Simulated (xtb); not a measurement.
**Geometry relaxation, with input and output: C2H5GeOS (charge −1) (part 1 of 4)**

System: C2H5GeOS, charge −1, SMILES [CH3][GeH2][C](=O)[S-].
Method: GFN1-xTB (xtb 6.7.1).

The geometry comes from this level: GFN2-xTB.

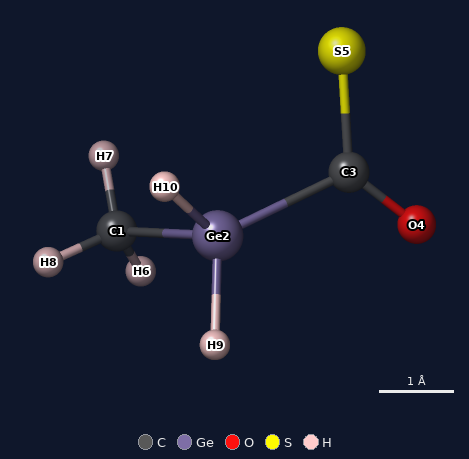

*The structure as given in the input (ball-and-stick view, seen at a tilt; atoms are numbered from 1 in the order of the input). Sticks mark near contacts.*

Bond lengths as drawn: C–Ge 2.00 to 2.06 Å, C–H 1.09 Å, C–O 1.22 Å, C–S 1.66 Å and Ge–H 1.54 to 1.56 Å.

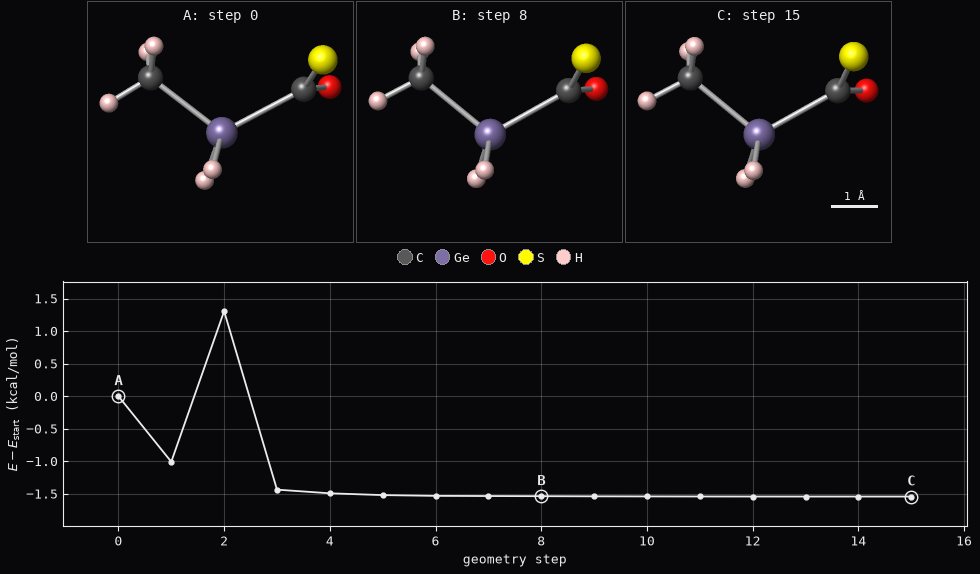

*Frames of the relaxation (ball-and-stick view, seen at a tilt) above the curves, on which the letters mark them (steps are counted from 0).*

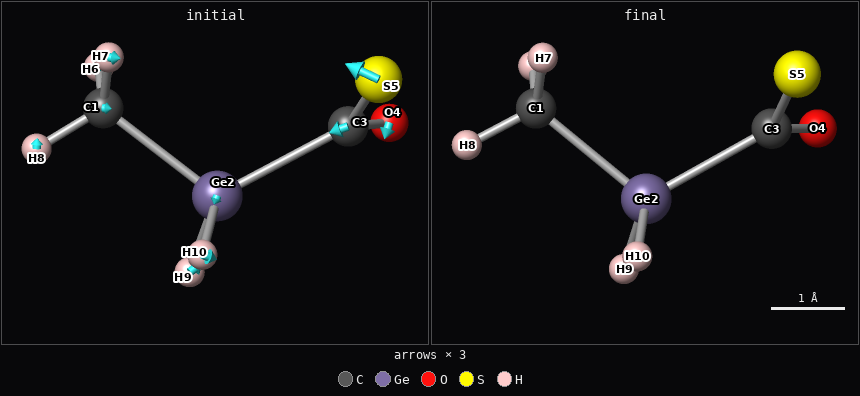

*Before (left) and after (right) the relaxation, at one scale (ball-and-stick view, seen at a tilt). The teal arrows give the displacements, magnified 3 times.*

S5 moves most after the best rigid fit: 0.18 Å. Largest moves by element: S 0.18 Å, C 0.10 Å, O 0.08 Å, H 0.08 Å, Ge 0.04 Å. Among the contacts that change: Ge2–C3 2.059 → 1.999 Å, Ge2–H9 1.560 → 1.504 Å, Ge2–H10 1.538 → 1.488 Å, C1–Ge2 1.999 → 1.979 Å. Among the angles that change: H9–Ge2–H10 100.8° → 104.6°, C1–Ge2–H10 102.2° → 105.4°, C3–Ge2–H9 119.7° → 116.5°. Over 15 geometry steps the energy falls by 1.54 kcal/mol. (Atoms are counted from 1 in the order of the input.)

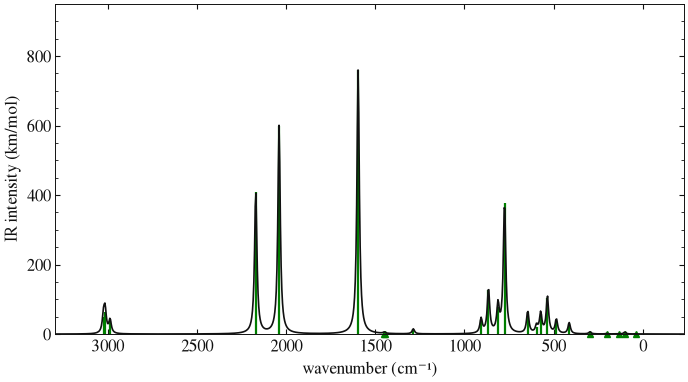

*Harmonic infrared spectrum, unscaled: sticks (degenerate modes added up, dark ones marked on the axis) with a Lorentzian envelope of 16 cm⁻¹ full width, scaled to the tallest stick.*

24 modes from 39 to 3023 cm⁻¹, none imaginary. The strongest line is at 1595 cm⁻¹ (760 km/mol).

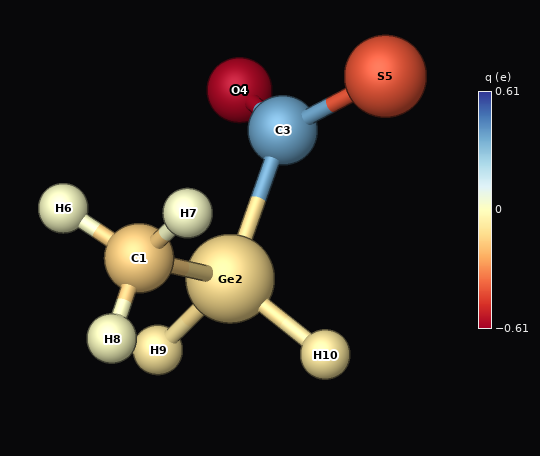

*Mulliken charges, as the colour of each atom (ball-and-stick view, seen at a tilt; atoms are numbered from 1 in the order of the input).*

By element: C −0.15 to +0.37, Ge −0.11, O −0.58, S −0.41 and H −0.08 to +0.02 e.

The input that produced these results follows, with the program's output.

The input (mol.xyz):
```
10

C     -1.38407    -0.37639     0.51874
Ge     0.58205    -0.02009     0.46479
C      1.32442     0.37057    -1.41540
O      1.90601    -0.51543    -2.01262
S      0.95814     1.92282    -1.89210
H     -1.63421    -1.26461    -0.05725
H     -1.92746     0.46268     0.09229
H     -1.72545    -0.52402     1.54034
H      1.17169    -1.19787     1.30019
H      0.72887     1.14234     1.46101
```

File .CHRG:
```
-1
```

File .UHF:
```
0
```

Run as:
```bash
xtb mol.xyz --ohess vtight --gfn 1 | tee run.log
```

Output:
```
* xtb version 6.7.1
   ID    Z sym.   atoms
    1    6 C      1, 3
    2   32 Ge     2
    3    8 O      4
    4   16 S      5
    5    1 H      6-10

           -------------------------------------------------
          |                Calculation Setup                |
           -------------------------------------------------

          program call               : xtb mol.xyz --ohess vtight --gfn 1
          coordinate file            : mol.xyz
          omp threads                :                     1

           -------------------------------------------------
          |                 G F N 1 - x T B                 |
           -------------------------------------------------

      * Hamiltonian:
        H0-scaling (s, p, d)           1.850000    2.250000    2.000000
        zeta-weighting                 0.000000
      * Dispersion:
        s8                             2.400000
        a1                             0.630000
        a2                             5.000000
        s9                             0.000000
      * Repulsion:
        kExp                           1.500000
        rExp                           1.000000
      * Coulomb:
        alpha                          2.000000
        third order                    atomic
        anisotropic                    false
      * Halogen bond correction:
        rad-scale                      1.300000
        damping                        0.440000

          ...................................................
          :                      SETUP                      :
          :.................................................:
          :  # basis functions                  42          :
          :  # atomic orbitals                  40          :
          :  # shells                           22          :
          :  # electrons                        30          :
          :  # halogen bonds                     0          :
          :  max. iterations                   250          :
          :  Hamiltonian                  GFN1-xTB          :
          :  restarted?                      false          :
          :  GBSA solvation                  false          :
          :  PC potential                    false          :
          :  electronic temp.          300.0000000     K    :
          :  accuracy                    1.0000000          :
          :  -> integral cutoff          0.2500000E+02      :
          :  -> integral neglect         0.1000000E-07      :
          :  -> SCF convergence          0.1000000E-05 Eh   :
          :  -> wf. convergence          0.2000000E-04 e    :
          :  Broyden damping             0.4000000          :
          :  net charge                         -1          :
          :  unpaired electrons                  0          :
          ...................................................

 iter      E             dE          RMSdq      gap      omega  full diag
   1    -17.2188667 -0.172189E+02  0.707E+00    3.95       0.0  T
   2    -17.3188086 -0.999419E-01  0.437E+00    2.88       1.0  T
   3    -17.3213780 -0.256936E-02  0.248E+00    3.56       1.0  T
   4    -17.3440192 -0.226412E-01  0.534E-01    3.21       1.0  T
   5    -17.3488051 -0.478592E-02  0.200E-01    3.22       1.0  T
   6    -17.3495449 -0.739819E-03  0.498E-02    3.26       1.0  T
   7    -17.3495778 -0.329263E-04  0.188E-02    3.24       1.7  T
   8    -17.3495790 -0.116798E-05  0.743E-03    3.24       4.3  T
   9    -17.3495795 -0.491708E-06  0.152E-03    3.24      20.9  T
  10    -17.3495795 -0.462561E-08  0.119E-03    3.24      26.5  T
  11    -17.3495795 -0.155188E-07  0.958E-05    3.24     330.1  T
  12    -17.3495795 -0.148468E-10  0.455E-05    3.24     695.6  T

   *** convergence criteria satisfied after 12 iterations ***

         #    Occupation            Energy/Eh            Energy/eV
      -------------------------------------------------------------
         1        2.0000           -0.6348765             -17.2759
       ...           ...                  ...                  ...
         9        2.0000           -0.3692696             -10.0483
        10        2.0000           -0.3367578              -9.1636
        11        2.0000           -0.3039451              -8.2708
        12        2.0000           -0.2932240              -7.9790
        13        2.0000           -0.2317187              -6.3054
        14        2.0000           -0.2219804              -6.0404
        15        2.0000           -0.1906721              -5.1885 (HOMO)
        16                         -0.0716955              -1.9509 (LUMO)
        17                         -0.0176910              -0.4814
        18                         -0.0072194              -0.1964
        19                          0.0083626               0.2276
        20                          0.0106731               0.2904
       ...                                ...                  ...
        40                          0.8984534              24.4482
      -------------------------------------------------------------
                  HL-Gap            0.1189766 Eh            3.2375 eV
             Fermi-level           -0.1311838 Eh           -3.5697 eV

 SCC (total)                   0 d,  0 h,  0 min,  0.014 sec
 SCC setup                      ...        0 min,  0.000 sec (  0.734%)
 Dispersion                     ...        0 min,  0.000 sec (  0.322%)
 classical contributions        ...        0 min,  0.000 sec (  0.188%)
 integral evaluation            ...        0 min,  0.003 sec ( 22.435%)
 iterations                     ...        0 min,  0.005 sec ( 33.388%)
 molecular gradient             ...        0 min,  0.006 sec ( 41.531%)
 printout                       ...        0 min,  0.000 sec (  1.318%)

         :::::::::::::::::::::::::::::::::::::::::::::::::::::
         ::                     SUMMARY                     ::
         :::::::::::::::::::::::::::::::::::::::::::::::::::::
         :: total energy             -17.224226971734 Eh    ::
         :: gradient norm              0.029228963525 Eh/a0 ::
         :: HOMO-LUMO gap              3.237517453759 eV    ::
         ::.................................................::
         :: SCC energy               -17.349579529733 Eh    ::
         :: -> electrostatic           0.156521465947 Eh    ::
         :: repulsion energy           0.129049306031 Eh    ::
         :: dispersion energy         -0.003696748032 Eh    ::
         :: halogen bond corr.         0.000000000000 Eh    ::
         :: add. restraining           0.000000000000 Eh    ::
         :: total charge              -1.000000000000 e     ::
         :::::::::::::::::::::::::::::::::::::::::::::::::::::

      -----------------------------------------------------------
     |                   =====================                   |
     |                        A N C O P T                        |
     |                   =====================                   |
     |               Approximate Normal Coordinate               |
     |                Rational Function Optimizer                |
      -----------------------------------------------------------
      -----------------------------------------------------------
     |                   =====================                   |
     |                        A N C O P T                        |
     |                   =====================                   |
     |               Approximate Normal Coordinate               |
     |                Rational Function Optimizer                |
      -----------------------------------------------------------

          ...................................................
          :                      SETUP                      :
          :.................................................:
          :   optimization level         verytight          :
          :   max. optcycles                   200          :
          :   ANC micro-cycles                  20          :
          :   degrees of freedom                24          :
          :.................................................:
          :   RF solver                   davidson          :
          :   write xtbopt.log                true          :
          :   linear?                        false          :
          :   energy convergence         0.1000000E-06 Eh   :
          :   grad. convergence          0.2000000E-03 Eh/α :
          :   maxmium RF displ.          1.0000000          :
          :   Hlow (freq-cutoff)         0.1000000E-01      :
          :   Hmax (freq-cutoff)         5.0000000          :
          :   S6 in model hess.         20.0000000          :
          ...................................................

generating ANC from exact Hessian ...
Using Lindh-Hessian (1995)
 Shifting diagonal of input Hessian by    8.6562544398547572E-003
 Lowest  eigenvalues of input Hessian
    0.000000    0.000000    0.000000    0.000000    0.000000    0.000000
    0.010000    0.010653    0.011267    0.013489    0.013840    0.015448
    0.018544    0.018813    0.029402    0.031294    0.039077    0.069196
 Highest eigenvalues
    0.436476    0.780807    1.074218    1.079916    1.169411    2.150885

........................................................................
.............................. CYCLE    1 ..............................
........................................................................

 iter      E             dE          RMSdq      gap      omega  full diag
   1    -17.3495795 -0.173496E+02  0.510E-06    3.24       0.0  T
   2    -17.3495795 -0.959233E-13  0.260E-06    3.24   12159.8  T
   3    -17.3495795 -0.135003E-12  0.131E-06    3.24   24215.5  T
     SCC iter.                  ...        0 min,  0.001 sec
     gradient                   ...        0 min,  0.006 sec
 * total energy  :   -17.2242270 Eh     change       -0.1994493E-10 Eh
   gradient norm :     0.0292285 Eh/α   predicted     0.0000000E+00 (-100.00%)
   displ. norm   :     0.2225545 α      lambda       -0.3083189E-02
   maximum displ.:     0.1200569 α      in ANC's #6, #7, #8, ...

........................................................................
.............................. CYCLE    2 ..............................
........................................................................

 iter      E             dE          RMSdq      gap      omega  full diag
   1    -17.3516699 -0.173517E+02  0.147E-01    3.15       0.0  T
   2    -17.3519314 -0.261497E-03  0.133E-01    3.22       1.0  T
   3    -17.3522040 -0.272553E-03  0.515E-02    3.20       1.0  T
   4    -17.3522001  0.392733E-05  0.273E-02    3.19       1.2  T
   5    -17.3522060 -0.595703E-05  0.704E-03    3.19       4.5  T
   6    -17.3522061 -0.888903E-07  0.987E-04    3.19      32.0  T
   7    -17.3522061 -0.337243E-08  0.597E-04    3.19      53.0  T
   8    -17.3522061 -0.459753E-09  0.227E-04    3.19     139.4  T
   9    -17.3522061 -0.654445E-10  0.505E-05    3.19     626.4  T
  10    -17.3522061 -0.485656E-11  0.760E-06    3.19    4161.5  T
     SCC iter.                  ...        0 min,  0.003 sec
     gradient                   ...        0 min,  0.006 sec
 * total energy  :   -17.2258332 Eh     change       -0.1606223E-02 Eh
   gradient norm :     0.0155084 Eh/α   predicted    -0.1617948E-02 (   0.73%)
   displ. norm   :     0.3805831 α      lambda       -0.3665118E-02
   maximum displ.:     0.2315405 α      in ANC's #7, #8, #1, ...

........................................................................
.............................. CYCLE    3 ..............................
........................................................................

 iter      E             dE          RMSdq      gap      omega  full diag
   1    -17.3498120 -0.173498E+02  0.227E-01    2.87       0.0  T
   2    -17.3504138 -0.601829E-03  0.182E-01    2.98       1.0  T
   3    -17.3508283 -0.414476E-03  0.680E-02    2.94       1.0  T
   4    -17.3508160  0.122961E-04  0.407E-02    2.93       1.0  T
   5    -17.3508306 -0.146358E-04  0.654E-03    2.94       4.8  T
   6    -17.3508311 -0.507152E-06  0.203E-03    2.94      15.6  T
   7    -17.3508311 -0.898869E-08  0.695E-04    2.94      45.5  T
   8    -17.3508311 -0.516810E-09  0.340E-04    2.94      93.0  T
   9    -17.3508311 -0.204182E-09  0.541E-05    2.94     584.8  T
  10    -17.3508311 -0.196927E-10  0.797E-06    2.94    3969.3  T
     SCC iter.                  ...        0 min,  0.003 sec
     gradient                   ...        0 min,  0.006 sec
 * total energy  :   -17.2221454 Eh     change        0.3687786E-02 Eh
   gradient norm :     0.0414165 Eh/α   predicted    -0.2097992E-02 (-156.89%)
   displ. norm   :     0.2562938 α      lambda       -0.8401312E-02
   maximum displ.:     0.1720217 α      in ANC's #7, #8, #1, ...

........................................................................
.............................. CYCLE    4 ..............................
........................................................................
```

Run time: the xtb run behind this (10 atoms in its input) took 1.3 s of wall time on one thread of Intel Xeon Platinum 8259CL (Skylake/Cascade Lake). The host was shared with other jobs, which can slow a run.
